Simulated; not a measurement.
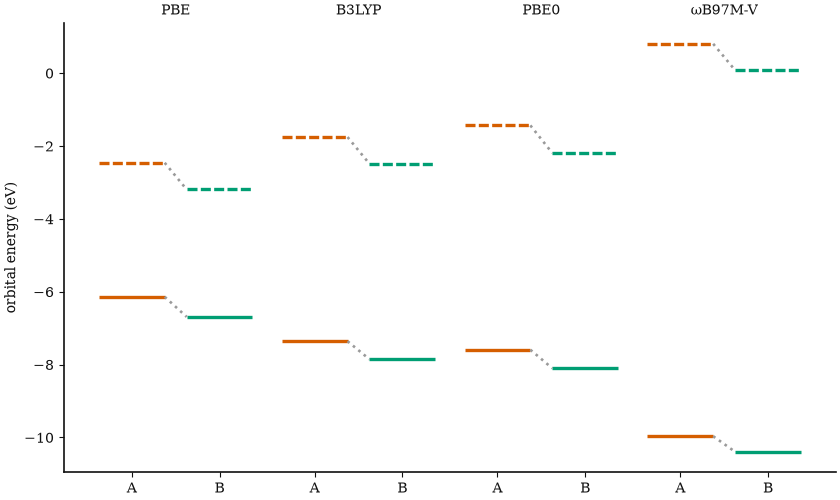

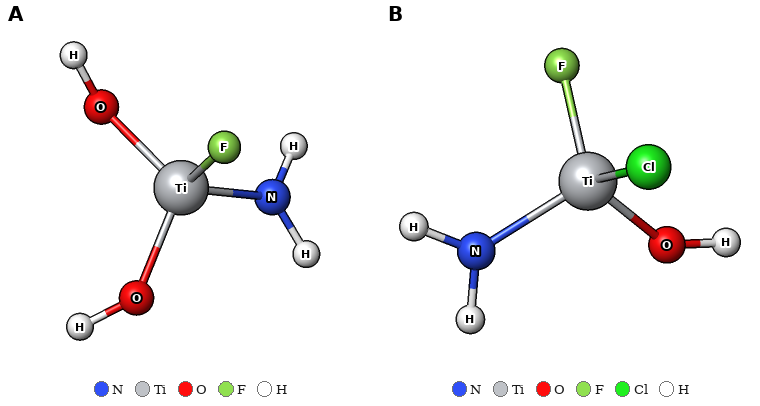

One change: A, TiNH₄O₂F (SMILES [NH2][Ti]([OH])([OH])[F]), becomes B, TiNH₃OClF (SMILES [NH2][Ti@@]([OH])([F])[Cl]). OH on Ti is replaced by Cl. HOMO (solid) and LUMO (dashed) computed in def2-TZVPP at PBE0-D4/def2-TZVP geometries, both minima by their frequencies, gas phase. Empty levels above zero depend strongly on the basis.

**What does the change do to HOMO and LUMO?**

PBE: the HOMO falls by 0.55 eV, the LUMO falls by 0.73 eV, and the separation goes from 3.68 to 3.50 eV. B3LYP: the HOMO falls by 0.50 eV, the LUMO falls by 0.73 eV, and the separation goes from 5.60 to 5.37 eV. PBE0: the HOMO falls by 0.51 eV, the LUMO falls by 0.76 eV, and the separation goes from 6.16 to 5.91 eV. ωB97M-V: the HOMO falls by 0.43 eV, the LUMO falls by 0.73 eV, and the separation goes from 10.77 to 10.47 eV.

**Do the functionals agree on the effect?**

They agree on the direction for both levels; the HOMO shift lies between −0.55 and −0.43 eV and the LUMO shift between −0.76 and −0.73 eV, while the separations themselves differ by up to 7.1 eV between functionals.
